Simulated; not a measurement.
**Br on W(100): change of the work function**

Aim: the work function of W(100) at several coverages of Br (hollow site), and the dipole that each adsorbate carries.

Method: plane-wave DFT, PBE, built-in PAW.

**1. The structure**

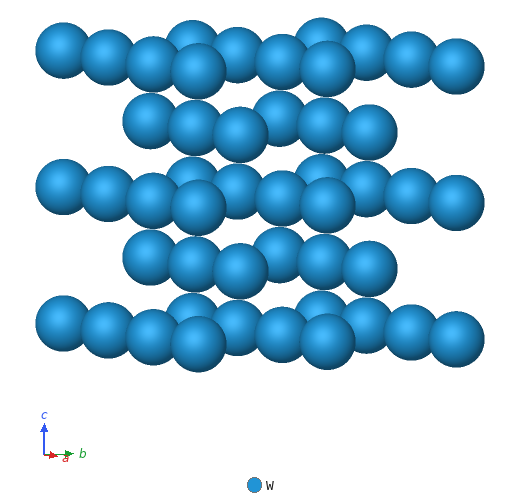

The cell as given, from the side, with the c axis up (tungsten blue). 3×2×1 cells are drawn. Some periodic images of atoms are drawn too.

The cell holds 5 atoms: 5 W. Its edges and angles: a = 3.160 Å, b = 3.160 Å, c = 24.320 Å, α = 90.0°, β = 90.0°, γ = 90.0°. Vacuum lies along c.

**2. The clean slab**

The bare slab comes first, as the zero from which every change is counted. The two lowest layers are held at bulk places and the upper ones relax. The dipole correction removes the false field that a one-sided slab makes across the periodic vacuum, so each face gets a flat vacuum level of its own.

Contents of input.yaml:

```yaml
crystal:
  lattice:
    - [3.16, 0.0, 0.0]
    - [0.0, 3.16, 0.0]
    - [0.0, 0.0, 24.32]
  atoms:
    - { symbol: W, position: [0.0, 0.0, 0.3700657895] }
    - { symbol: W, position: [0.5, 0.5, 0.4350328947] }
    - { symbol: W, position: [0.0, 0.0, 0.5] }
    - { symbol: W, position: [0.5, 0.5, 0.5649671053] }
    - { symbol: W, position: [0.0, 0.0, 0.6299342105] }
kpoints:
  mp_grid: { grid: [12, 12, 1] }
hamiltonian:
  xc: pbe
scf:
  occupations: { method: fermi_dirac, width: 0.1 }
  convergence: { dr2_threshold: 1.0e-08 }
efield:
  axis: 3
  dipole_correction: true
  ramp_position: 0.97
  ramp_width: 0.06
relax:
  f_tol: 0.02
  max_steps: 60
  constraints: [{ sites: [0, 1] }]
output:
  write_potential: true
  write_density: true
  volumetric_format: npy
```

Run with:

```
dft run input.yaml --threads 4 --pin off --max-ram 16384MiB --backend cpu --events-out ev --progress --plain --runs-dir out
```

Numbers of over 12 decimals in the logs are rounded to 6 here.

Output:

```text
Engine: dft, aarch64-unknown-linux-gnu
Pseudopotentials: kind: paw
Pseudopotential: W, paw, valence charge 14, recommended cutoff 420 eV (normal), W.paw
Functional definition: PBE
  parameter kappa = 0.804
  parameter beta = 0.066725
  exchange = pbe_x(kappa = kappa, mu = beta*pi^2/3)
  correlation = pbe_c(beta = beta)
Crystal: 5 atoms, lattice volume = 242.850 Å³
Basis set: ecut = 420 eV, 4785 PW (Γ), exchange–correlation on 48×48×360 points (8 copies of the dense FFT grid, shifted against one another)
Bands: 42, of which v1, the nominal top of the filled ones, is band 35 counted from 1 (34 counted from 0)
Symmetry: 8 space group operations
k-points: 28 of 144
Non-local potential: W, projectors of the file, l = 0: 3, l = 1: 2, l = 2: 2, l = 3: 1
PAW form: soft (Blöchl's): semilocal exchange-correlation on the pseudo side does not see the compensation charge
PAW one-centre angular grid: W, 590 points (default); XC on 64 Gauss nodes
Initial density: superposition of atomic densities (neutral atoms: chi_scale 0, normalization atom), corrected by the library's trained network
Initial wavefunctions: pseudopotential atomic-orbital guess
Functional: x = pbe(κ = 0.804, μ = 0.219515), c = pbe(β = 0.066725)
SCF iter   1: F=—  HF=-51918.951096 eV  |F-HF|=—  |Δ(HF+E_count)|=         —  Δρ=5.95e-3  dr2=2.55e-1  ethr=1.77e-3  p=0.000 e·Å  D=6.81e-15 V/Å  ΔV_dip=-0.00 eV  dr2_dipole=1.36e-7  V_vac-E_F(+/−)=4.35/4.35 eV  ⟨swp⟩=8.6  Hψ=5700  notcnv=0
efield: sawtooth ramp at fractional position 0.9700 (set: `efield.ramp_position`, or a place that a band, a saddle search or an elastic batch's reference lends), width 0.0600; the density the first Hamiltonian is built on has a dipole p = 0.000 e·Å; the dipole correction subtracts the counter field D = 6.81e-15 V/Å, which shifts the + side's vacuum level by -0.00 eV against the − side's; the planar-averaged density in the ramp window peaks in size at 1.3e-5 e/Å³
preconditioner: auto → LDOS  [metal: Δε(μ)=0.012 eV  Ē_g=4.218 eV  σ=0.100 eV  W_gap=0.03  n_scr=44 (ndim 8)  ℏωp=13.1 eV  f_vac=0.578  D(μ)=6.08/eV (n_scr^D=36)  β→1.0]
SCF iter   2: F=—  HF=-51918.934199 eV  |F-HF|=—  |Δ(HF+E_count)|=   1.69e-2  Δρ=4.40e-3  dr2=1.09e-1  ethr=3.64e-4  p=0.000 e·Å  D=4.17e-6 V/Å  ΔV_dip=-0.00 eV  dr2_dipole=3.08e-7  V_vac-E_F(+/−)=4.26/4.26 eV  ⟨swp⟩=2.3  Hψ=2028  notcnv=0
SCF iter   3: F=—  HF=-51918.923002 eV  |F-HF|=—  |Δ(HF+E_count)|=   1.12e-2  Δρ=1.09e-3  dr2=7.42e-3  ethr=1.56e-4  p=0.000 e·Å  D=2.29e-6 V/Å  ΔV_dip=-0.00 eV  dr2_dipole=1.82e-8  V_vac-E_F(+/−)=4.26/4.26 eV  ⟨swp⟩=2.0  Hψ=1782  notcnv=0
SCF iter   4: F=—  HF=-51918.923165 eV  |F-HF|=—  |Δ(HF+E_count)|=   1.63e-4  Δρ=3.17e-4  dr2=3.30e-4  ethr=1.06e-5  p=0.000 e·Å  D=1.72e-6 V/Å  ΔV_dip=-0.00 eV  dr2_dipole=1.10e-9  V_vac-E_F(+/−)=4.24/4.24 eV  ⟨swp⟩=2.3  Hψ=1596  notcnv=0
SCF iter   5: F=—  HF=-51918.923261 eV  |F-HF|=—  |Δ(HF+E_count)|=   9.64e-5  Δρ=1.24e-4  dr2=3.15e-5  ethr=4.72e-7  p=0.000 e·Å  D=1.00e-6 V/Å  ΔV_dip=-0.00 eV  dr2_dipole=1.38e-10  V_vac-E_F(+/−)=4.23/4.23 eV  ⟨swp⟩=3.1  Hψ=2006  notcnv=0
SCF iter   6: F=—  HF=-51918.923293 eV  |F-HF|=—  |Δ(HF+E_count)|=   3.16e-5  Δρ=4.17e-5  dr2=4.78e-6  ethr=4.50e-8  p=0.000 e·Å  D=1.96e-7 V/Å  ΔV_dip=-0.00 eV  dr2_dipole=5.97e-16  V_vac-E_F(+/−)=4.23/4.23 eV  ⟨swp⟩=2.6  Hψ=2033  notcnv=0
SCF iter   7: F=—  HF=-51918.923579 eV  |F-HF|=—  |Δ(HF+E_count)|=   2.87e-4  Δρ=1.09e-5  dr2=2.41e-7  ethr=6.83e-9  p=0.000 e·Å  D=5.72e-8 V/Å  ΔV_dip=-0.00 eV  dr2_dipole=9.73e-12  V_vac-E_F(+/−)=4.23/4.23 eV  ⟨swp⟩=3.0  Hψ=2273  notcnv=0
SCF iter   8: F=—  HF=-51918.923580 eV  |F-HF|=—  |Δ(HF+E_count)|=   8.23e-7  Δρ=2.94e-6  dr2=3.54e-8  ethr=3.44e-10  p=-0.000 e·Å  D=-2.19e-9 V/Å  ΔV_dip=0.00 eV  dr2_dipole=1.09e-13  V_vac-E_F(+/−)=4.23/4.23 eV  ⟨swp⟩=3.1  Hψ=2343  notcnv=0
SCF iter   9: F=-51918.923580 eV  HF=-51918.923580 eV  |F-HF|=8.37e-9  |Δ(HF+E_count)|=   5.98e-8  Δρ=8.67e-7  dr2=5.35e-9  ethr=1.43e-11  p=-0.000 e·Å  D=-1.94e-8 V/Å  ΔV_dip=0.00 eV  dr2_dipole=1.47e-12  V_vac-E_F(+/−)=4.23/4.23 eV  ⟨swp⟩=11.4  Hψ=8999  notcnv=0
SCF 1 converged in 9 iterations: F = -51918.923580 eV  dr2 = 5.35e-9
  greatest PAW one-centre occupation: 1.000 electrons in one spin orbital (limit 2), on the W atom at site 0 (counted from 0), in its partial waves of l = 0
relax step   1: F+E_penalty+E_count = -51918.92358024 eV  Δ(F+E_penalty+E_count) = +0.000e0 eV  max|allowed force component| = 1.592e0 eV/Å  Δτ_max = 0.0000 Å  (9 SCF iters, accepted)
Initial density: handed on by an earlier stage of this run
Initial wavefunctions: those handed on with the density
SCF iter   1: F=—  HF=-51918.860680 eV  |F-HF|=—  |Δ(HF+E_count)|=         —  Δρ=1.54e-2  dr2=6.16e0  ethr=3.10e-3  p=-0.000 e·Å  D=-1.58e-7 V/Å  ΔV_dip=0.00 eV  dr2_dipole=1.87e0  V_vac-E_F(+/−)=4.30/4.30 eV  ⟨swp⟩=6.5  Hψ=3751  notcnv=0
efield: sawtooth ramp at fractional position 0.9700 (set: `efield.ramp_position`, or a place that a band, a saddle search or an elastic batch's reference lends), width 0.0600; the density the first Hamiltonian is built on has a dipole p = -0.000 e·Å; the dipole correction subtracts the counter field D = -1.58e-7 V/Å, which shifts the + side's vacuum level by +0.00 eV against the − side's; the planar-averaged density in the ramp window peaks in size at 1.5e-6 e/Å³
preconditioner: auto → LDOS  [metal: Δε(μ)=0.006 eV  Ē_g=4.379 eV  σ=0.100 eV  W_gap=0.01  n_scr=44 (ndim 8)  ℏωp=13.1 eV  f_vac=0.587  D(μ)=5.24/eV (n_scr^D=14)  β→1.0]
SCF iter   2: F=—  HF=-51918.713984 eV  |F-HF|=—  |Δ(HF+E_count)|=   1.47e-1  Δρ=5.16e-3  dr2=4.47e-1  ethr=3.10e-3  p=0.010 e·Å  D=7.11e-3 V/Å  ΔV_dip=-0.17 eV  dr2_dipole=4.53e-2  V_vac-E_F(+/−)=4.02/4.20 eV  ⟨swp⟩=2.5  Hψ=1825  notcnv=0
SCF iter   3: F=—  HF=-51918.691290 eV  |F-HF|=—  |Δ(HF+E_count)|=   2.27e-2  Δρ=2.17e-3  dr2=7.74e-2  ethr=6.38e-4  p=0.001 e·Å  D=9.34e-4 V/Å  ΔV_dip=-0.02 eV  dr2_dipole=4.37e-3  V_vac-E_F(+/−)=4.21/4.23 eV  ⟨swp⟩=2.5  Hψ=1825  notcnv=0
SCF iter   4: F=—  HF=-51918.684666 eV  |F-HF|=—  |Δ(HF+E_count)|=   6.62e-3  Δρ=4.62e-4  dr2=2.96e-3  ethr=1.11e-4  p=0.004 e·Å  D=2.87e-3 V/Å  ΔV_dip=-0.07 eV  dr2_dipole=7.96e-4  V_vac-E_F(+/−)=4.16/4.23 eV  ⟨swp⟩=2.2  Hψ=1741  notcnv=0
SCF iter   5: F=—  HF=-51918.684365 eV  |F-HF|=—  |Δ(HF+E_count)|=   3.01e-4  Δρ=1.49e-4  dr2=1.60e-4  ethr=4.23e-6  p=0.004 e·Å  D=3.15e-3 V/Å  ΔV_dip=-0.08 eV  dr2_dipole=3.00e-6  V_vac-E_F(+/−)=4.15/4.23 eV  ⟨swp⟩=2.4  Hψ=1933  notcnv=0
[...]
SCF iter   6: F=—  HF=-51919.034438 eV  |F-HF|=—  |Δ(HF+E_count)|=   2.45e-6  Δρ=3.86e-5  dr2=9.60e-6  ethr=8.13e-8  p=0.007 e·Å  D=5.01e-3 V/Å  ΔV_dip=-0.12 eV  dr2_dipole=2.38e-6  V_vac-E_F(+/−)=4.13/4.25 eV  ⟨swp⟩=2.0  Hψ=1754  notcnv=0
SCF iter   7: F=—  HF=-51919.034732 eV  |F-HF|=—  |Δ(HF+E_count)|=   2.94e-4  Δρ=1.68e-5  dr2=1.14e-6  ethr=1.37e-8  p=0.006 e·Å  D=4.83e-3 V/Å  ΔV_dip=-0.12 eV  dr2_dipole=2.79e-7  V_vac-E_F(+/−)=4.13/4.25 eV  ⟨swp⟩=2.3  Hψ=1674  notcnv=0
SCF iter   8: F=—  HF=-51919.034732 eV  |F-HF|=—  |Δ(HF+E_count)|=   3.20e-7  Δρ=6.21e-6  dr2=1.03e-7  ethr=1.62e-9  p=0.006 e·Å  D=4.79e-3 V/Å  ΔV_dip=-0.12 eV  dr2_dipole=1.66e-10  V_vac-E_F(+/−)=4.13/4.25 eV  ⟨swp⟩=2.5  Hψ=1992  notcnv=0
SCF iter   9: F=—  HF=-51919.034733 eV  |F-HF|=—  |Δ(HF+E_count)|=   1.32e-7  Δρ=2.55e-6  dr2=3.68e-8  ethr=1.43e-11  p=0.006 e·Å  D=4.77e-3 V/Å  ΔV_dip=-0.12 eV  dr2_dipole=6.24e-10  V_vac-E_F(+/−)=4.13/4.25 eV  ⟨swp⟩=12.2  Hψ=9836  notcnv=0
SCF iter  10: F=-51919.034733 eV  HF=-51919.034733 eV  |F-HF|=8.15e-9  |Δ(HF+E_count)|=   8.21e-9  Δρ=7.82e-7  dr2=2.91e-9  ethr=1.43e-11  p=0.006 e·Å  D=4.77e-3 V/Å  ΔV_dip=-0.12 eV  dr2_dipole=2.47e-11  V_vac-E_F(+/−)=4.13/4.25 eV  ⟨swp⟩=9.2  Hψ=8766  notcnv=0
SCF 3 converged in 10 iterations: F = -51919.034733 eV  dr2 = 2.91e-9
relax step   3: F+E_penalty+E_count = -51919.03473260 eV  Δ(F+E_penalty+E_count) = -1.112e-1 eV  max|allowed force component| = 2.016e-1 eV/Å  Δτ_max = 0.0990 Å  (10 SCF iters, accepted)
SCF iter   1: F=—  HF=-51919.036582 eV  |F-HF|=—  |Δ(HF+E_count)|=         —  Δρ=7.31e-4  dr2=7.74e-3  ethr=3.62e-4  p=0.006 e·Å  D=4.77e-3 V/Å  ΔV_dip=-0.12 eV  dr2_dipole=1.41e-3  V_vac-E_F(+/−)=4.13/4.25 eV  ⟨swp⟩=1.9  Hψ=1723  notcnv=0
efield: sawtooth ramp at fractional position 0.9700 (set: `efield.ramp_position`, or a place that a band, a saddle search or an elastic batch's reference lends), width 0.0600; the density the first Hamiltonian is built on has a dipole p = 0.006 e·Å; the dipole correction subtracts the counter field D = 4.77e-3 V/Å, which shifts the + side's vacuum level by -0.12 eV against the − side's; the planar-averaged density in the ramp window peaks in size at 2.1e-6 e/Å³
preconditioner: auto → LDOS  [metal: Δε(μ)=0.017 eV  Ē_g=4.256 eV  σ=0.100 eV  W_gap=0.04  n_scr=44 (ndim 8)  ℏωp=13.1 eV  f_vac=0.581  D(μ)=6.09/eV (n_scr^D=36)  β→1.0]
SCF iter   2: F=—  HF=-51919.036463 eV  |F-HF|=—  |Δ(HF+E_count)|=   1.19e-4  Δρ=4.41e-4  dr2=2.28e-3  ethr=1.11e-5  p=0.006 e·Å  D=4.44e-3 V/Å  ΔV_dip=-0.11 eV  dr2_dipole=2.62e-5  V_vac-E_F(+/−)=4.14/4.25 eV  ⟨swp⟩=2.0  Hψ=1771  notcnv=0
SCF iter   3: F=—  HF=-51919.036284 eV  |F-HF|=—  |Δ(HF+E_count)|=   1.79e-4  Δρ=1.27e-4  dr2=1.73e-4  ethr=3.26e-6  p=0.006 e·Å  D=4.65e-3 V/Å  ΔV_dip=-0.11 eV  dr2_dipole=2.42e-8  V_vac-E_F(+/−)=4.14/4.25 eV  ⟨swp⟩=2.1  Hψ=1634  notcnv=0
SCF iter   4: F=—  HF=-51919.036259 eV  |F-HF|=—  |Δ(HF+E_count)|=   2.49e-5  Δρ=2.81e-5  dr2=2.75e-6  ethr=2.47e-7  p=0.006 e·Å  D=4.59e-3 V/Å  ΔV_dip=-0.11 eV  dr2_dipole=2.07e-8  V_vac-E_F(+/−)=4.14/4.25 eV  ⟨swp⟩=3.1  Hψ=1945  notcnv=0
SCF iter   5: F=—  HF=-51919.036537 eV  |F-HF|=—  |Δ(HF+E_count)|=   2.78e-4  Δρ=1.20e-5  dr2=5.50e-7  ethr=3.93e-9  p=0.006 e·Å  D=4.56e-3 V/Å  ΔV_dip=-0.11 eV  dr2_dipole=7.15e-9  V_vac-E_F(+/−)=4.14/4.25 eV  ⟨swp⟩=2.9  Hψ=2276  notcnv=0
SCF iter   6: F=—  HF=-51919.036538 eV  |F-HF|=—  |Δ(HF+E_count)|=   4.48e-7  Δρ=5.04e-6  dr2=1.34e-7  ethr=7.85e-10  p=0.006 e·Å  D=4.56e-3 V/Å  ΔV_dip=-0.11 eV  dr2_dipole=2.24e-9  V_vac-E_F(+/−)=4.14/4.25 eV  ⟨swp⟩=2.3  Hψ=1805  notcnv=0
SCF iter   7: F=—  HF=-51919.036538 eV  |F-HF|=—  |Δ(HF+E_count)|=   1.56e-7  Δρ=1.69e-6  dr2=1.86e-8  ethr=1.91e-10  p=0.006 e·Å  D=4.56e-3 V/Å  ΔV_dip=-0.11 eV  dr2_dipole=2.72e-10  V_vac-E_F(+/−)=4.14/4.25 eV  ⟨swp⟩=2.4  Hψ=1669  notcnv=0
SCF iter   8: F=-51919.036538 eV  HF=-51919.036538 eV  |F-HF|=9.17e-10  |Δ(HF+E_count)|=   2.06e-8  Δρ=2.85e-7  dr2=4.76e-10  ethr=1.43e-11  p=0.006 e·Å  D=4.56e-3 V/Å  ΔV_dip=-0.11 eV  dr2_dipole=4.89e-11  V_vac-E_F(+/−)=4.14/4.25 eV  ⟨swp⟩=11.2  Hψ=8810  notcnv=0
SCF 4 converged in 8 iterations: F = -51919.036538 eV  dr2 = 4.76e-10
relax step   4: F+E_penalty+E_count = -51919.03653794 eV  Δ(F+E_penalty+E_count) = -1.805e-3 eV  max|allowed force component| = 1.013e-2 eV/Å  Δτ_max = 0.0132 Å  (8 SCF iters, accepted)
NSCF: frozen V_eff on 28 k-points
the band table was solved once a step of the walk had ended and its energy, with any forces and stress, was formed, with the checks that follow a solve (5706 applications of the Hamiltonian). They found nothing against the state; the energy, forces and stress were not computed again (output.eigenvalues in the input reference)
WARN: The output density's exchange-correlation potential varies sharply where the density is thin. Do not read a vacuum level from v_tot or v_xc, or from such a field of the output density. On a cell that repeats whose density bears no net charge and no dipole along the vacuum's axis use v_es (v_loc + v_h of the components); under efield.dipole_correction with no amplitude use v_es + v_field, which holds any externa [...]
SCF converged after 8 iterations
Free energy (F): -51919.036538 eV
Harris-Foulkes:  -51919.036538 eV  (|F-HF|=9.17e-10)
Internal energy: -51918.841452 eV  (E = F + TS)
E sigma→0 (E₀):  -51918.938995 eV
Entropy (-TS):   -0.195086 eV (-39.017 meV/atom)
Fermi energy:    4.625999 eV
Dipole field:    D = 0.004553 V/Å  (p = 0.006111 e·Å, saw-weighted, corrected)
Work function:   Φ+ = 4.1402 eV   Φ− = 4.2509 eV
Levels:          The Fermi level and band energies are counted from a zero that moves with the ramp; work functions are not
--- Per-component energies (eV) ---
  E_band       = -1645.874117
  E_kinetic    = 2239.392053
  E_local      = -86026.431704  (includes V_loc(G=0)·N_el)
  E_nonlocal   = 8.030762
  E_hartree    = 41971.393780
  E_xc         = -1327.462600
  E_vxc        = -1184.410986  (∫ρ·V_xc dr)
  E_paw        = -42812.968297  (= ΣΔE_a)
  E_vpaw       = -625.239658  (= ΣTr[D̂ρ^β])
  E_aug_tail   = -0.000292  (compensation charges beyond the density's cutoff)
  E_efield     = 0.000014  (sawtooth field / dipole correction)
  E_vefield    = 0.001484  (∫n·V_field dr)
  E_ewald      = 34029.204834
  E_smearing   = -0.195086  (= −TS)
  E_closure    = -0.000000  (closes the sum)
  Σ components = -51919.036538   (vs F -51919.036538, Δ=0.00e0)
--- Forces (eV/Å), atoms counted from 1 ---
  atom   1  W      0.00000000    -0.00000000     1.17619827
  atom   2  W     -0.00000000     0.00000000    -1.16365842
  atom   3  W      0.00000000     0.00000000     0.00643896
  atom   4  W     -0.00000000     0.00000000    -0.00883341
  atom   5  W     -0.00000000     0.00000000    -0.01013391
  max |Σ_I F_I| component: 1.15e-5 eV/Å
--- Band table (eV; the first three rows and the last of 28) ---
  k-point 0: bands = [... 31 lower, 3.9668, 3.9668, 4.2629, 4.3964, 4.5526, 4.7209, 4.7256, 4.7256, ... 3 higher]
  k-point 1: bands = [... 31 lower, 3.9951, 4.0760, 4.0848, 4.3099, 4.4402, 4.6657, 5.2346, 5.2855, ... 3 higher]
  k-point 2: bands = [... 31 lower, 3.8308, 3.8974, 3.9275, 4.0569, 4.7980, 5.0730, 5.4757, 5.6383, ... 3 higher]
  k-point 27: bands = [... 31 lower, 3.6812, 3.6812, 6.3929, 6.3929, 6.4506, 6.5904, 7.0051, 7.0051, ... 3 higher]
--- Relaxed structure (4 steps of the walk, 3 accepted, 0 SCFs on fresh bases) ---
  F+E_penalty+E_count = -51919.03653794 eV   max|allowed force component| = 1.013e-2 eV/Å
  atoms:
    - { symbol: W, position: [0.0, 0.0, 0.3700657895] }
    - { symbol: W, position: [0.500000, 0.500000, 0.435033] }
    - { symbol: W, position: [0, 0, 0.499966] }
    - { symbol: W, position: [0.500000, 0.500000, 0.567590] }
    - { symbol: W, position: [-5.274927382685451e-18, 0, 0.626407] }
```

Wall time 29 s (4 threads of Arm Neoverse V1, shared host); peak memory 0.63 GiB.

Step by step:

| step | energy less that of the first step (eV) | largest force component (eV/Å) |
| --- | --- | --- |
| 1 | 0.0000 | 1.5923 |
| 2 | 0.2389 | 2.9711 |
| 3 | -0.1112 | 0.2016 |
| 4 | -0.1130 | 0.0101 |

Relaxation step 2 was tried and not accepted.

The run keeps the 8 symmetry operations that it works with, so distortions that break them were not tested.

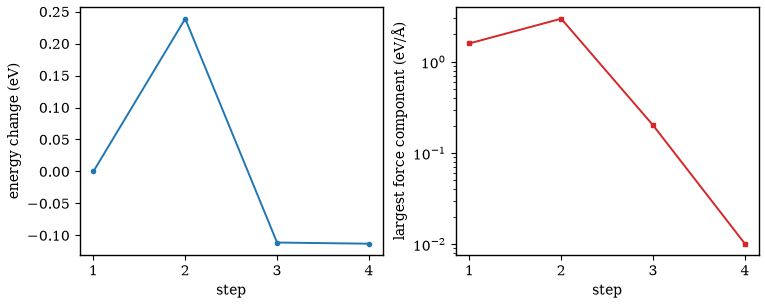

Energy and largest force along the relaxation.

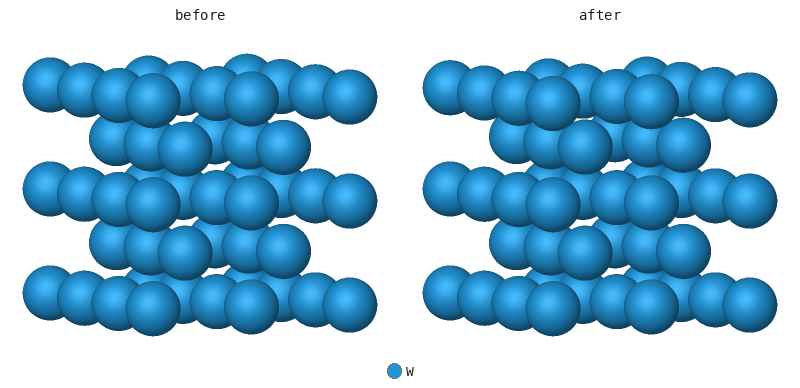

Before and after, at one scale.

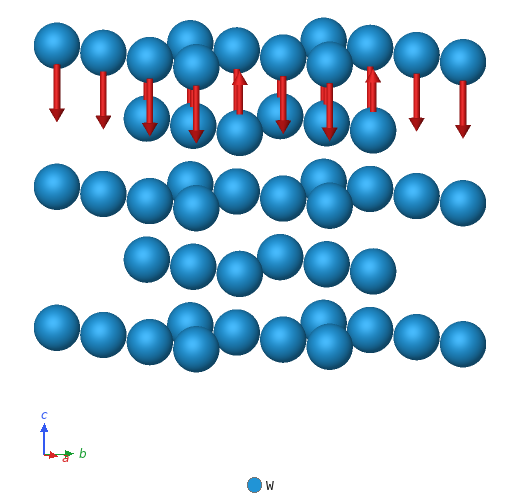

Displacements in the relaxation, exaggerated; the longest in the cell stands for 0.09 Å. 3×2×1 cells are drawn. Some periodic images of atoms are drawn too.

The atoms that moved most (Å):

| atom | dx | dy | dz | length |
| --- | --- | --- | --- | --- |
| W5 | 0.000 | 0.000 | -0.086 | 0.086 |
| W4 | 0.000 | 0.000 | 0.064 | 0.064 |

Final coordinates:

```cif
data_structure
_symmetry_space_group_name_H-M 'P 1'
_symmetry_Int_Tables_number 1
_cell_length_a 3.1600
_cell_length_b 3.1600
_cell_length_c 24.3200
_cell_angle_alpha 90.000
_cell_angle_beta 90.000
_cell_angle_gamma 90.000
_cell_volume 242.85
loop_
_atom_site_label
_atom_site_type_symbol
_atom_site_fract_x
_atom_site_fract_y
_atom_site_fract_z
_atom_site_occupancy
W1 W 0.00000 0.00000 0.37007 1
W2 W 0.50000 0.50000 0.43503 1
W3 W 0.00000 0.00000 0.49997 1
W4 W 0.50000 0.50000 0.56759 1
W5 W 0.00000 0.00000 0.62641 1
```

This step gave:

```yaml
energy_at_zero_smearing: -51918.9390 eV
work_function_upper_face: 4.140 eV
work_function_lower_face: 4.251 eV
dipole_along_the_normal: 0.006111 e·Å
step_between_the_vacuum_levels: -0.1107 eV
```

Running mean over 1.58 Å of the planar mean; the ramp of the sawtooth is left out. The electron's electrostatic potential energy less the Fermi level by z:

| z (Å) | electron's electrostatic potential energy less the Fermi level (eV) |
| --- | --- |
| 4 | 4.25 |
| 6 | 4.16 |
| 8 | -2.58 |
| 10 | -12.4 |
| 12 | -12.6 |
| 14 | -13.4 |
| 16 | -5.21 |
| 18 | 3.99 |
| 20 | 4.14 |

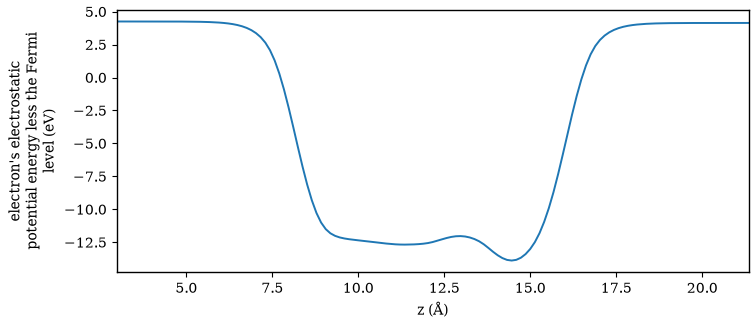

Electron's electrostatic potential energy less the Fermi level, plotted against z.

The relaxation took 4 steps and lowered the energy by 0.11 eV; the largest force on the free atoms ends at 0.010 eV/Å.

The work function of the upper face is 4.14 eV.

[end of part 1 of 4]

[Logs are printed without paths, hosts, clocks, repeated set-up lines and the standing remarks that a program may print on its own settings, such as how far it seeks lower states.]

[Hosts, paths, dates, database ids (printed as entryN), source tags and the programs' standing remarks are cut or masked in the printed files.]

[Maps of the electrostatic potential energy from the program leave out the sawtooth potential of an applied field or a dipole correction, so their vacuum need not be flat; planar profiles and work functions include it.]
